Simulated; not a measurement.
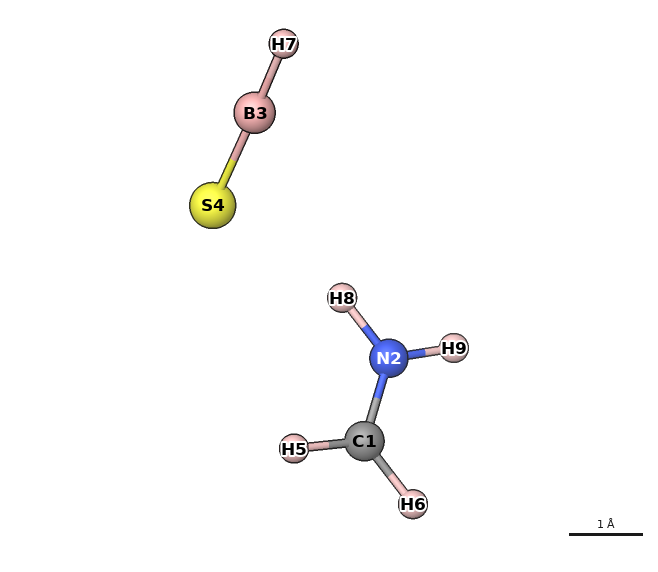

State: charge +1, singlet. Computed geometry: PBE-D4/def2-SVP optimisation. No frequency run is at hand to confirm it as a minimum.

Find the hydrogen bonds (donors O, N, F, S or Cl) and give their geometry.

```csv
D–H···A,D–H (Å),H···A (Å),angle (°),kind
N2–H8···S4,1.06,2.21,163,intermolecular
```

The run behind this (9 atoms in its input) needed 45 s of wall time on 2 threads of Arm Neoverse V1. The host was shared, and the program was a development build.
